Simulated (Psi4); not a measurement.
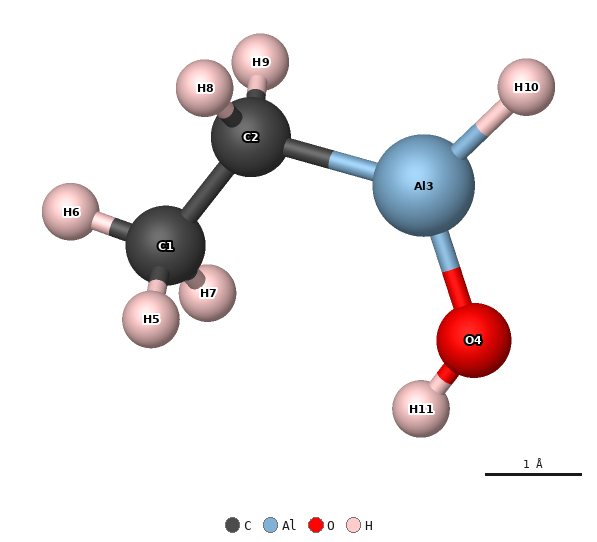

Fig. 1: The input geometry (ball-and-stick view, seen at a tilt; atoms are numbered from 1 in the order of the input). Sticks mark near contacts. Bond lengths as drawn: Al–C 1.96 Å, Al–H 1.58 Å, Al–O 1.70 Å, C–C 1.53 Å, C–H 1.09 to 1.10 Å and H–O 0.96 Å.

**Single-point calculation of C2H7AlO**

The run: single-point calculation of C2H7AlO, SMILES C[CH2][AlH][OH]. Method and program: BP86/cc-pVTZ, RKS (Psi4 1.11).

The geometry comes from this level: PBE0-D4/def2-TZVP.

### Input (input.inp)
```
memory 1600 mb

molecule {
  0 1
  C     -1.111600     0.829400     0.106400
  C      0.175900     0.388000     0.802000
  Al     1.254500    -0.947900    -0.137800
  O      0.762600    -1.576800    -1.639300
  H     -1.791000    -0.011900    -0.058700
  H     -1.662600     1.575000     0.687600
  H     -0.910600     1.273300    -0.872900
  H     -0.049300    -0.010000     1.800700
  H      0.818800     1.256800     0.997900
  H      2.622300    -1.522700     0.412400
  H     -0.043800    -1.310100    -2.077800
  symmetry c1
}

set basis cc-pVTZ
set reference rks
set puream true
set scf_type df
set dft_radial_points 150
set dft_spherical_points 974

e, wfn = energy('bp86', return_wfn=True)
print_variables()
```

Run on 1 thread of Intel Xeon (Granite Rapids), 12 GiB of memory available, shared host.

Launched with:
```bash
psi4 input.inp input.out -n 1
```

### Output
```
Psi4 1.11 release

   => Loading Basis Set <=

    Name: CC-PVTZ
    Role: ORBITAL
    Keyword: BASIS

         ---------------------------------------------------------
                                   SCF
                              RKS Reference
                        1 Threads,   1525 MiB Core
         ---------------------------------------------------------

  ==> Geometry <==

    Molecular point group: c1
    Full point group: C1

    Geometry (in Angstrom), charge = 0, multiplicity = 1:

       Center              X                  Y                   Z               Mass
    ------------   -----------------  -----------------  -----------------  -----------------
         C           -1.568076421082     1.301195458363     0.351452823313    12.000000000000
         C           -0.280576421082     0.859795458363     1.047052823313    12.000000000000
         AL           0.798023578918    -0.476104541637     0.107252823313    26.981538530000
         O            0.306123578918    -1.105004541637    -1.394247176687    15.994914619570
         H           -2.247476421082     0.459895458363     0.186352823313     1.007825032230
         H           -2.119076421082     2.046795458363     0.932652823313     1.007825032230
         H           -1.367076421082     1.745095458363    -0.627847176687     1.007825032230
         H           -0.505776421082     0.461795458363     2.045752823313     1.007825032230
         H            0.362323578918     1.728595458363     1.242952823313     1.007825032230
         H            2.165823578918    -1.050904541637     0.657452823313     1.007825032230
         H           -0.500276421082    -0.838304541637    -1.832747176687     1.007825032230

  Running in c1 symmetry.

  Rotational constants: A =      0.33994  B =      0.11722  C =      0.09002 [cm^-1]
  Rotational constants: A =  10191.22948  B =   3514.05934  C =   2698.73690 [MHz]
  Nuclear repulsion =  154.697806134129877

  Charge       = 0
  Multiplicity = 1
  Electrons    = 40
  Nalpha       = 20
  Nbeta        = 20

  ==> Algorithm <==

  SCF Algorithm Type is DF.
  DIIS enabled.
  MOM disabled.
  Fractional occupation disabled.
  Guess Type is SAD.
  Energy threshold   = 1.00e-06
  Density threshold  = 1.00e-06
  Integral threshold = 1.00e-12

  ==> Primary Basis <==

  Basis Set: CC-PVTZ
    Blend: CC-PVTZ
    Number of shells: 84
    Number of basis functions: 222
    Number of Cartesian functions: 249
    Spherical Harmonics?: true
    Max angular momentum: 3

  ==> DFT Potential <==

   => LibXC <=

    Version 7.1.2

   => Composite Functional: BP86 <=

    BP86 GGA Exchange-Correlation Functional

    Deriv               =              1
    GGA                 =           TRUE
    Meta                =          FALSE

    Exchange Hybrid     =          FALSE
    MP2 Hybrid          =          FALSE

   => Exchange Functionals <=

    1.0000     XC_GGA_X_B88

   => Correlation Functionals <=

    1.0000     XC_GGA_C_P86

   => LibXC Density Thresholds  <==

    XC_GGA_C_P86:  1.00E-15
    XC_GGA_X_B88:  1.00E-15

   => Molecular Quadrature <=

    Radial Scheme          =       TREUTLER
    Pruning Scheme         =           NONE
    Nuclear Scheme         =       TREUTLER

    Blocking Scheme        =         OCTREE
    BS radius alpha        =              1
    Pruning alpha          =              1
    Radial Points          =            150
    Spherical Points       =            974
    Total Points           =        1511866
    Total Blocks           =           9850
    Max Points             =            256
    Max Functions          =            218
    Weights Tolerance      =       1.00E-15

   => Loading Basis Set <=

    Name: (CC-PVTZ AUX)
    Role: JKFIT
    Keyword: DF_BASIS_SCF

  ==> Integral Setup <==

  DFHelper Memory: AOs need 0.212 GiB; user supplied 0.212 GiB.
  SCF_SUBTYPE=INCORE selected. In-core MEM_DF algorithm will be used.
  Using in-core AOs.

  ==> MemDFJK: Density-Fitted J/K Matrices <==

    J tasked:                   Yes
    K tasked:                    No
    wK tasked:                   No
    Memory [MiB]:               217
    Algorithm:                 Core
    Schwarz Cutoff:           1E-12
    Mask sparsity (%):       4.4558
    Fitting Condition:        1E-10

   => Auxiliary Basis Set <=

  Basis Set: (CC-PVTZ AUX)
    Blend: CC-PVTZ-JKFIT
    Number of shells: 182
    Number of basis functions: 568
    Number of Cartesian functions: 678
    Spherical Harmonics?: true
    Max angular momentum: 4

  Cached 12.5% of DFT collocation blocks in 0.871 [GiB].

  Minimum eigenvalue in the overlap matrix is 9.1520794062E-04.
  Reciprocal condition number of the overlap matrix is 1.1589287094E-04.
    Using symmetric orthogonalization.

  ==> Pre-Iterations <==

  SCF Guess: Superposition of Atomic Densities via on-the-fly atomic UHF (no occupation information).

   -------------------------
    Irrep   Nso     Nmo
   -------------------------
     A        222     222
   -------------------------
    Total     222     222
   -------------------------

  ==> Iterations <==

                           Total Energy        Delta E     RMS |[F,P]|

   @DF-RKS iter SAD:  -397.40407117423246   -3.97404e+02   0.00000e+00
   @DF-RKS iter   1:  -397.39121845016291    1.28527e-02   6.13952e-03 DIIS/ADIIS
   @DF-RKS iter   2:  -394.62009942784414    2.77112e+00   1.13708e-02 DIIS/ADIIS
   @DF-RKS iter   3:  -398.10998988358500   -3.48989e+00   2.14402e-03 DIIS/ADIIS
   @DF-RKS iter   4:  -398.16739762260715   -5.74077e-02   1.47540e-03 DIIS/ADIIS
   @DF-RKS iter   5:  -398.21212198148999   -4.47244e-02   2.84178e-04 DIIS/ADIIS
   @DF-RKS iter   6:  -398.21446067833500   -2.33870e-03   7.14765e-05 DIIS
   @DF-RKS iter   7:  -398.21454371257738   -8.30342e-05   3.42338e-05 DIIS
   @DF-RKS iter   8:  -398.21456952911007   -2.58165e-05   4.30171e-06 DIIS
   @DF-RKS iter   9:  -398.21456994775212   -4.18642e-07   9.05279e-07 DIIS
  Energy and wave function converged.

  ==> Post-Iterations <==

   Electrons on quadrature grid:
      Ntotal   =   40.0000021310 ; deviation = 2.131e-06

    Orbital Energies [Eh]
    ---------------------

    Doubly Occupied:

       1A    -55.417334     2A    -18.753029     3A     -9.895717
       4A     -9.882350     5A     -3.921188     6A     -2.529416
       7A     -2.521418     8A     -2.519579     9A     -0.886738
      10A     -0.683776    11A     -0.552786    12A     -0.448863
      13A     -0.396689    14A     -0.381918    15A     -0.339337
      16A     -0.310223    17A     -0.309262    18A     -0.286380
      19A     -0.277282    20A     -0.232226

    Virtual:

      21A     -0.045600    22A     -0.020690    23A      0.018095
      24A      0.042783    25A      0.070844    26A      0.074953
      27A      0.080958    28A      0.090886    29A      0.106773
      30A      0.113527    31A      0.147071    32A      0.160982
      33A      0.170439    34A      0.184998    35A      0.202994
      36A      0.217568    37A      0.223235    38A      0.231650
      39A      0.255475    40A      0.304237    41A      0.310979
      42A      0.338498    43A      0.352364    44A      0.382605
      45A      0.394548    46A      0.404939    47A      0.413874
      48A      0.426491    49A      0.436478    50A      0.438713
      51A      0.457453    52A      0.474451    53A      0.518954
      54A      0.536566    55A      0.581503    56A      0.581974
      57A      0.630873    58A      0.650412    59A      0.653370
      60A      0.657819    61A      0.681939    62A      0.711071
      63A      0.717549    64A      0.737797    65A      0.741466
      66A      0.770966    67A      0.785506    68A      0.806662
      69A      0.810268    70A      0.838759    71A      0.858414
      72A      0.879358    73A      0.916627    74A      0.945461
      75A      0.956738    76A      0.974309    77A      0.980197
      78A      1.033892    79A      1.034218    80A      1.043791
      81A      1.061373    82A      1.073249    83A      1.081098
      84A      1.106481    85A      1.155468    86A      1.159379
      87A      1.175349    88A      1.200625    89A      1.242486
      90A      1.249600    91A      1.288032    92A      1.321197
      93A      1.327585    94A      1.333117    95A      1.351326
      96A      1.371352    97A      1.376477    98A      1.450096
      99A      1.460628   100A      1.510575   101A      1.522182
     102A      1.660476   103A      1.751407   104A      1.856624
     105A      1.902477   106A      2.023602   107A      2.028404
     108A      2.072011   109A      2.135082   110A      2.150036
     111A      2.227920   112A      2.247245   113A      2.303326
     114A      2.339269   115A      2.367838   116A      2.452015
     117A      2.482672   118A      2.488866   119A      2.520111
     120A      2.532728   121A      2.672424   122A      2.686284
     123A      2.697929   124A      2.707679   125A      2.763030
     126A      2.800844   127A      2.840752   128A      2.850016
     129A      2.895167   130A      2.918242   131A      2.953575
     132A      2.959512   133A      2.982881   134A      3.020589
     135A      3.031082   136A      3.104914   137A      3.111634
     138A      3.169962   139A      3.184919   140A      3.190608
     141A      3.209063   142A      3.252546   143A      3.258259
     144A      3.261516   145A      3.321968   146A      3.341442
     147A      3.352253   148A      3.365980   149A      3.404149
     150A      3.405618   151A      3.433972   152A      3.461637
     153A      3.480801   154A      3.494039   155A      3.555577
     156A      3.593506   157A      3.623046   158A      3.654097
     159A      3.679468   160A      3.689549   161A      3.700630
     162A      3.724190   163A      3.798954   164A      3.800999
     165A      3.832370   166A      3.856911   167A      3.872730
     168A      3.882780   169A      3.919374   170A      3.948630
     171A      3.987013   172A      3.994241   173A      4.015964
     174A      4.037757   175A      4.062058   176A      4.065889
     177A      4.079184   178A      4.112790   179A      4.184324
     180A      4.200468   181A      4.247565   182A      4.285348
     183A      4.286234   184A      4.370876   185A      4.441395
     186A      4.524117   187A      4.564754   188A      4.599782
     189A      4.714621   190A      4.742313   191A      4.754756
     192A      4.790129   193A      4.813067   194A      4.861776
     195A      4.876829   196A      4.979364   197A      5.056048
     198A      5.075497   199A      5.098880   200A      5.100353
     201A      5.220810   202A      5.270915   203A      5.276564
     204A      5.286000   205A      5.331096   206A      5.354979
     207A      5.360344   208A      5.393062   209A      5.792641
     210A      5.826171   211A      5.863455   212A      6.295524
     213A      6.379439   214A      6.415971   215A      6.469061
     216A      6.551426   217A      6.609299   218A      6.928724
     219A      7.143315   220A     11.132493   221A     11.612673
     222A     13.076175

    Final Occupation by Irrep:
              A
    DOCC [    20 ]
    NA   [    20 ]
    NB   [    20 ]

  @DF-RKS Final Energy:  -398.21456994775212

   => Energetics <=

    Nuclear Repulsion Energy =            154.6978061341298769
    One-Electron Energy =                -855.5963073394792673
    Two-Electron Energy =                 343.4722426232796124
    DFT Exchange-Correlation Energy =     -40.7883113656823966
    Empirical Dispersion Energy =           0.0000000000000000
    VV10 Nonlocal Energy =                  0.0000000000000000
    Total Energy =                       -398.2145699477521248

Computation Completed

Properties will be evaluated at   0.000000,   0.000000,   0.000000 [a0]

Properties computed using the SCF density matrix

 Multipole Moments:

 ------------------------------------------------------------------------------------
     Multipole            Electronic (a.u.)      Nuclear  (a.u.)        Total (a.u.)
 ------------------------------------------------------------------------------------

 L = 1.  Multiply by 2.5417464519 to convert [e a0] to [Debye]
 Dipole X            :          4.1316661           -4.6868172           -0.5551511
 Dipole Y            :         -4.2588028            4.7045078            0.4457050
 Dipole Z            :         -2.2267560            2.3355370            0.1087809
 Magnitude           :                                                    0.7201937

 ------------------------------------------------------------------------------------

	total time  =         83 seconds =       1.38 minutes

  Variable Map:
  ----------------------------------------------------------------------------
  "CURRENT ENERGY"              =>    -398.214569947752
  "CURRENT REFERENCE ENERGY"    =>    -398.214569947752
  "DD SOLVATION ENERGY"         =>       0.000000000000
  "DFT FUNCTIONAL TOTAL ENERGY" =>    -398.214569947752
  "DFT TOTAL ENERGY"            =>    -398.214569947752
  "DFT VV10 ENERGY"             =>       0.000000000000
  "DFT XC ENERGY"               =>     -40.788311365682
  "GRID ELECTRONS ALPHA"        =>      20.000001065494
  "GRID ELECTRONS BETA"         =>      20.000001065494
  "GRID ELECTRONS TOTAL"        =>      40.000002130989
  "NUCLEAR REPULSION ENERGY"    =>     154.697806134130
  "ONE-ELECTRON ENERGY"         =>    -855.596307339479
  "PCM POLARIZATION ENERGY"     =>       0.000000000000
  "PE ENERGY"                   =>       0.000000000000
  "SCF ITERATION ENERGY"        =>    -398.214569947752
  "SCF ITERATIONS"              =>       9.000000000000
  "SCF TOTAL ENERGY"            =>    -398.214569947752
  "TWO-ELECTRON ENERGY"         =>     343.472242623280
  "XC GRID RADIAL POINTS"       =>     150.000000000000
  "XC GRID SPHERICAL POINTS"    =>     974.000000000000
  "XC GRID TOTAL POINTS"        => 1511866.000000000000

  Array Variable Map:
  ----------------------------------------------------------------------------
  "CURRENT DIPOLE"              =>      -0.555151085683 ... 0.108780914815 1 by 3
  "SCF DIPOLE"                  =>      -0.555151085683 ... 0.108780914815 1 by 3
  "SCF TOTAL ENERGIES"          =>    -397.404071174232 ... -398.214569947752 1 by 10

    Psi4 run time: 0:01:23.15
```

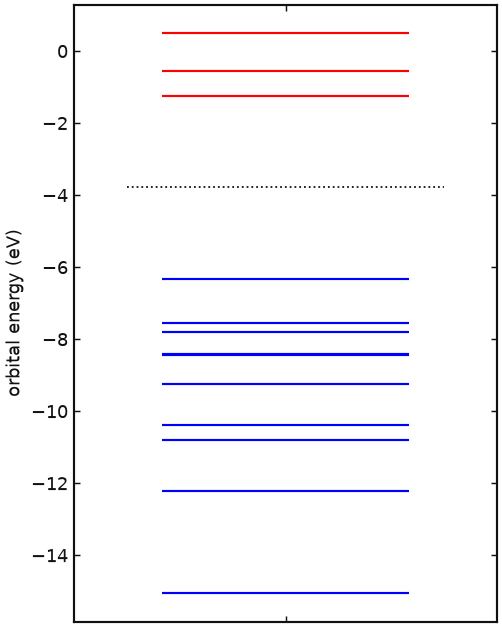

Fig. 2: Orbital energies near the frontier; the dotted line parts filled from empty levels, and levels within 0.02 eV of each other stand side by side. Highest filled −6.32 eV, lowest empty −1.24 eV, 5.08 eV apart.

### Results in brief

```json
{"quantity": "outcome", "value": "converged"}
{"quantity": "total energy", "value": "−398.214570 hartree"}
{"quantity": "basis functions", "value": "222"}
{"quantity": "HOMO", "value": "−6.32 eV"}
{"quantity": "LUMO", "value": "−1.24 eV"}
{"quantity": "dipole moment", "value": "1.83 D"}
{"quantity": "wall time", "value": "84 s"}
{"quantity": "peak memory", "value": "1.6 GiB"}
```
